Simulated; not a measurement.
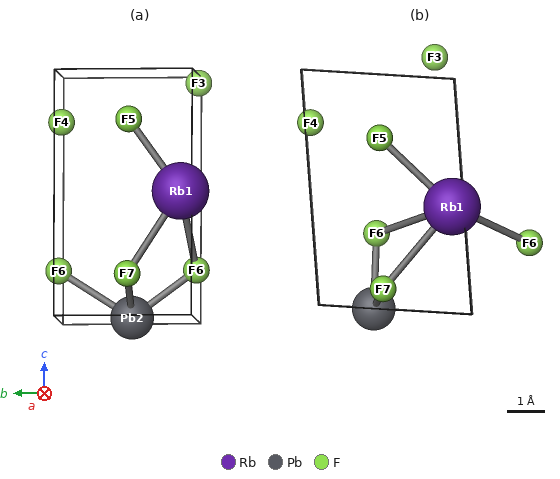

The structure of solid RbPbF5 (built on the SiSnPd5-123 type type) before (left) and after (right) a relaxation, at one scale.

A ball-and-stick model of the cell of the calculation, seen from a free direction.

Case: shaken.

Method: DFT, PBEsol, plane waves, PAW.

The input:
```yaml
crystal:
  lattice:
    - [3.8201497471, 0.0120926971, 0.0361637085]
    - [0.0120926971, 3.7968458812, -0.0067287578]
    - [0.0655030329, -0.0121877446, 6.8001907778]
  atoms:
    - { symbol: Rb, position: [0.0586023025, 0.0855754601, 0.5047626138] }
    - { symbol: Pb, position: [0.5101383653, 0.4643140464, 0.0079412279] }
    - { symbol: F, position: [-0.0670789363, 0.0150414043, -0.0262987742] }
    - { symbol: F, position: [0.4570487787, -0.0216596385, 0.8006391795] }
    - { symbol: F, position: [0.0246618671, 0.4614051133, 0.7968440184] }
    - { symbol: F, position: [0.5061616416, -0.000966958, 0.1991311053] }
    - { symbol: F, position: [0.0311487343, 0.4693504442, 0.1699429744] }
kpoints:
  mp_grid: { grid: [4, 4, 4] }
hamiltonian:
  xc: pbesol
scf:
  occupations: { method: fermi_dirac, width: 0.05 }
relax:
  f_tol: 0.01
  cell: {}
  max_steps: 120
```

Command:
```bash
dft run input.yaml --threads 4 --pin off --max-ram 4608MiB --backend cpu --events-out ev --progress --plain --runs-dir out
```

Question: Describe what moved and what it gained.

Answer: The largest move relative to the cell is that of F6, 1.81 Å roughly along [0 −3 1]. Largest moves by element: F 1.81 Å, Pb 1.03 Å, Rb 0.33 Å. The drawn cell changes as follows: a 3.820 → 4.248 Å (+11.2 %), b 3.797 → 4.254 Å (+12.0 %), c 6.801 → 6.590 Å (−3.1 %), α 90.2° → 81.0°, β 88.9° → 80.0°, γ 89.6° → 82.6°; the volume changes by +16.8 %. Some distances before and after: Pb2–F6 2.197 → 4.693 Å, Rb1–F6 4.575 → 2.968 Å, Pb2–F5 2.367 → 3.930 Å, Rb1–F3 4.878 → 3.334 Å. New near contacts form, among them: Rb1–F3 (4.88 → 3.33 Å), Rb1–F6 (4.39 → 3.19 Å), Rb1–F6 (4.57 → 2.97 Å). Near contacts open, among them: Pb2–F4 (2.33 → 3.68 Å), Pb2–F5 (2.37 → 3.93 Å), Pb2–F6 (2.20 → 4.69 Å). Among the angles between lasting bonds that change: F4–Pb2–F6 68.6° → 132.2°, F3–Pb2–F6 131.1° → 76.4°, F5–Pb2–F7 174.8° → 123.3°. The space group stays P1 (No. 1). The energy falls by 3.501 eV per cell of the calculation in 31 accepted moves (37 points after the start). Largest force component: 2 eV/Å at the start, 0.0096 eV/Å at the end. The pressure goes from 7.55 to 0.00 GPa. At 6 points the geometry stayed and the basis and grid were re-selected for the new cell (energy shift of 0.199 eV per cell of the calculation at most each time). Cost: 2.7 min on 4 threads of Arm Neoverse V1 (shared host), peak memory 0.5 GiB.
